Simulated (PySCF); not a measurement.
# doublet [BHF2]+: levels of theory compared

Aim: a comparison of 6 runs (UHF/STO-3G, UHF/3-21G, UB3LYP/6-31G*, U-wB97M-V/def2-TZVPP, U-wB97X/def2-TZVPP, UB2PLYP/def2-TZVPP) of doublet [BHF2]+. The job is set up through a Python script.

The results are computed with PySCF 2.14.0.

1 further run of the same task is left out (set aside as unsound or not needed). Runs told in other sessions of the task aren't counted.

### 1 Starting point

[BHF2]+ has 4 atoms, charge +1, and is taken as a doublet. As SMILES of the parent species, `FBF`. The shape is that of a PBE0-D4/def2-TZVP optimisation. That shape belongs to the parent species and isn't relaxed for this state.

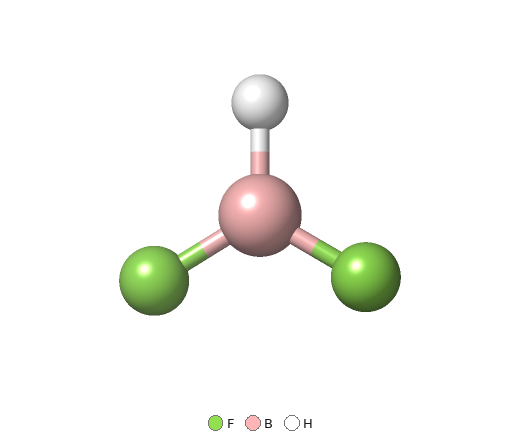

The structure, seen from a chosen angle (fluorine green, boron pink, hydrogen white).

### 2 A single-point energy at UHF/STO-3G (run 1)

Input file run.py:

```python
from pyscf import gto

molecule = gto.M(
    atom='''
F      2.181311     0.863416    -0.683892
B     -0.003590    -0.058582     0.047621
F     -2.070006     0.999098    -0.829401
H     -0.107714    -1.803933     1.465672
''',
    charge=1,
    verbose=3,
    spin=1,
    max_memory=1860,
    unit='bohr',
    basis='sto-3g',
)

calc0 = molecule.UHF()
calc0.conv_tol = 1e-10
calc0.kernel()
if not calc0.converged:
    calc0 = calc0.newton().run(calc0.mo_coeff, calc0.mo_occ)

e_final = calc0.e_tot
print(f'total energy: {e_final:.8f} hartree')
```

Started as:

```
$ OMP_NUM_THREADS=1 python run.py
```

Output:

```text
converged SCF energy = -220.727920099719  <S^2> = 0.78760288  2S+1 = 2.0372559
total energy: -220.72792010 hartree
```

It took 0.88 s on 1 thread of Intel Xeon Platinum 8259CL at 2.50GHz (Skylake/Cascade Lake), shared host; peak memory 0.12 GiB.

### 3 The energy at UHF/3-21G (run 2)

Input file input.py:

```python
from pyscf import gto, scf

mol = gto.Mole()
mol.atom = '''
F      1.154300     0.456900    -0.361900
B     -0.001900    -0.031000     0.025200
F     -1.095400     0.528700    -0.438900
H     -0.057000    -0.954600     0.775600
'''
mol.verbose = 4
mol.basis = '3-21g'
mol.max_memory = 1860
mol.spin = 1
mol.charge = 1
mol.build()

hf = scf.UHF(mol)
hf.conv_tol = 1e-10
hf.kernel()
if not hf.converged:
    hf = hf.newton().run(hf.mo_coeff, hf.mo_occ)

etot = hf.e_tot
print('E(%s) = %.9f' % ('HF', etot))
```

Started as:

```
$ OMP_NUM_THREADS=1 python input.py
```

Output:

```text
PySCF version 2.14.0

[... 100 lines left out ...]
converged SCF energy = -222.536576587671  <S^2> = 0.76955008  2S+1 = 2.0194554
E(HF) = -222.536576588
```

Wall time 0.74 s (1 thread of Intel Xeon Platinum 8259CL at 2.50GHz (Skylake/Cascade Lake), shared host); peak memory 0.1 GiB.

Runs 3 to 4 aren't shown in full; the table further down has their settings and results.

### 4 The energy at U-wB97X/def2-TZVPP (run 5)

Input file run.py:

```python
from pyscf import gto, dft

mol = gto.M(
    atom=[
    ('F', (1.154300, 0.456900, -0.361900)),
    ('B', (-0.001900, -0.031000, 0.025200)),
    ('F', (-1.095400, 0.528700, -0.438900)),
    ('H', (-0.057000, -0.954600, 0.775600)),
],
    charge=1,
    spin=1,
    basis='def2-tzvpp',
    verbose=3,
    max_memory=1860,
)

mf = dft.UKS(mol)
mf.xc = 'wb97x'
mf.conv_tol = 1e-10
mf.grids.level = 5
mf.kernel()
if not mf.converged:
    mf = mf.newton().run(mf.mo_coeff, mf.mo_occ)

energy = mf.e_tot
print('Final energy', energy)
```

Started as:

```
$ OMP_NUM_THREADS=1 python run.py
```

Output:

```text
WARN: HOMO -0.455383289385008 >= LUMO -0.455383289385015

converged SCF energy = -224.776190525121  <S^2> = 0.75629187  2S+1 = 2.006282
Final energy -224.7761905251214
```

Run time: 39 s. Hardware: 1 thread of Intel Xeon Platinum 8259CL at 2.50GHz (Skylake/Cascade Lake), shared host; peak memory 0.55 GiB.

### 5 The energy at UB2PLYP/def2-TZVPP (run 6)

Input file input.py:

```python
from pyscf import gto, dft, mp

system = gto.Mole()
system.atom = '''
F        1.154300       0.456900      -0.361900
B       -0.001900      -0.031000       0.025200
F       -1.095400       0.528700      -0.438900
H       -0.057000      -0.954600       0.775600
'''
system.basis = 'def2-tzvpp'
system.spin = 1
system.max_memory = 1860
system.verbose = 3
system.charge = 1
system.build()

ks = dft.UKS(system)
ks.xc = '0.53*HF + 0.47*B88, 0.73*LYP'
ks.conv_tol = 1e-10
ks.grids.level = 5
ks.kernel()
if not ks.converged:
    ks = ks.newton().run(ks.mo_coeff, ks.mo_occ)

pt = mp.MP2(ks, frozen=3).run()
energy = ks.e_tot + 0.27 * pt.e_corr
print('PT2 part  %.8f' % (0.27 * pt.e_corr))
print('E(%s) = %.9f' % ('B2PLYP', energy))
```

Started as:

```
$ OMP_NUM_THREADS=1 python input.py
```

Output:

```text
WARN: HOMO -0.441936459280278 >= LUMO -0.441936459280271

converged SCF energy = -224.511324516476  <S^2> = 0.76222685  2S+1 = 2.0121897
E(UMP2) = -225.225933727572  E_corr = -0.714609211096474
E(SCS-UMP2) = -225.201704332521  E_corr = -0.690379816045137
PT2 part  -0.19294449
E(B2PLYP) = -224.704269003
```

Run time: 25 s. Hardware: 1 thread of Intel Xeon Platinum 8259CL at 2.50GHz (Skylake/Cascade Lake), shared host; peak memory 0.55 GiB.

### 6 Overview of the runs

| run | level | integration grid | nlc grid | energy (Eh) | HOMO energy (eV) | LUMO energy (eV) | ⟨S²⟩ | wall time |
| --- | --- | --- | --- | --- | --- | --- | --- | --- |
| 1 | UHF/STO-3G | – | – | -220.727920 | -20.75 | -10.43 | 0.788 | 0.88 s |
| 2 | UHF/3-21G | – | – | -222.536577 | -24.84 | -13.45 | 0.770 | 0.74 s |
| 3 | UB3LYP/6-31G* (spherical functions) | 5 | – | -224.735348 | -19.96 | -17.30 | 0.755 | 9.3 s |
| 4 | U-wB97M-V/def2-TZVPP | 5 | 1 | -224.769045 | -22.83 | -15.05 | 0.756 | 89 s |
| 5 | U-wB97X/def2-TZVPP | 5 | – | -224.776191 | -22.81 | -14.97 | 0.756 | 39 s |
| 6 | UB2PLYP/def2-TZVPP | 5 | – | -224.704269 | -21.98 | -15.81 | 0.762 | 25 s |

### 7 Summary of results

| quantity | value |
| --- | --- |
| run 6: total energy | -224.70427 Eh |
| run 6: HOMO energy (SCF part's orbitals) (highest over α and β) | -21.98 eV |
| run 6: LUMO energy (SCF part's orbitals) (lowest over α and β) | -15.81 eV |
| run 6: ⟨S²⟩ | 0.762 |

**Reading.** Totals of different functionals can't be ranked against each other. In run 1 the basis is minimal, so the values are rough. All runs together took 2.7 min, the longest 89 s.
